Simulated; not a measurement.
# Y (dhcp type): a relaxation

Wanted: a converged relaxation for Y (dhcp type), and a check of what comes out. The structure is shown as the input types it.

Program: an electronic-structure code. Level of theory: DFT, PBE, PAW with the program's default frozen-core files, scalar-relativistic. These are calculated values, not measurements.

## Step 1: The structure to begin with

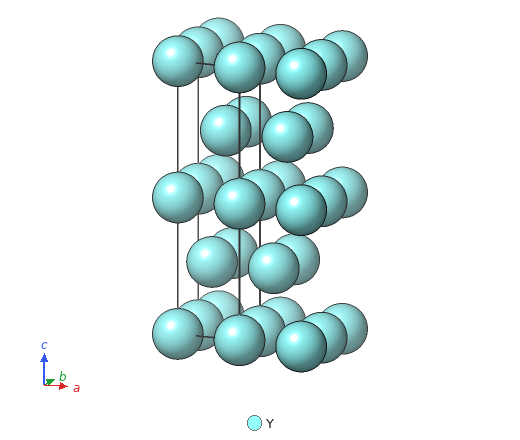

Start, viewed slightly off an axis; yttrium light teal. 2×2×1 cells are drawn. Atoms on the faces are drawn again on the opposite ones.

Structure file:

```cif
data_structure
_symmetry_space_group_name_H-M 'P6_3/mmc'
_symmetry_Int_Tables_number 194
_cell_length_a 3.0404
_cell_length_b 3.0404
_cell_length_c 9.7575
_cell_angle_alpha 90.000
_cell_angle_beta 90.000
_cell_angle_gamma 120.000
_cell_volume 78.11
loop_
_atom_site_label
_atom_site_type_symbol
_atom_site_symmetry_multiplicity
_atom_site_Wyckoff_symbol
_atom_site_fract_x
_atom_site_fract_y
_atom_site_fract_z
_atom_site_occupancy
Y1 Y 2 a 0.00000 0.00000 0.00000 1
Y2 Y 2 c 0.33333 0.66667 0.25000 1
```

## Step 2: The run

The input, input.yaml:

```yaml
crystal:
  lattice:
    - [3.0403597941, 0.0, 0.0]
    - [-1.520179897, 2.6330288184, 0.0]
    - [0.0, 0.0, 9.7574885999]
  atoms:
    - { symbol: "Y", position: [0.0, 0.0, 0.0] }
    - { symbol: "Y", position: [0.0, 0.0, 0.5] }
    - { symbol: "Y", position: [0.3333333333, 0.6666666667, 0.25] }
    - { symbol: "Y", position: [0.6666666667, 0.3333333333, 0.75] }
kpoints:
  mp_grid: { grid: [10, 10, 3] }
scf:
  occupations: { method: fermi_dirac, width: 0.08 }
  max_iter: 100
hamiltonian:
  xc: pbe
  pseudopotentials: { kind: paw }
output:
  forces: true
  stress: true
relax:
  f_tol: 0.005
  max_steps: 30
  cell: { stress_tol: 0.35, fix: [volume] }
magnetization:
  spin_polarized: many
```

Run with:

```console
$ dft run input.yaml --threads 1 --pin off --max-ram 3072MiB --backend cpu --events-out ev --progress --plain --runs-dir out
```

**Question.** How will this run end, and is anything wrong with its input?

Nothing was computed: the input was turned down at the start. Its message: «line 27 column 19: invalid boolean (strict mode expects true/false)»

The suspect setting: magnetization.spin_polarized is many. The key wants another kind of value (number, word, list or true/false) than the one typed.

The cure: delete magnetization.spin_polarized (the default then holds).

Timing: the run behind this (4 atoms in its input) lasted 0.02 s of wall time on one thread of Arm Neoverse V2. The host was shared, so the time is rough. The program was a development build.
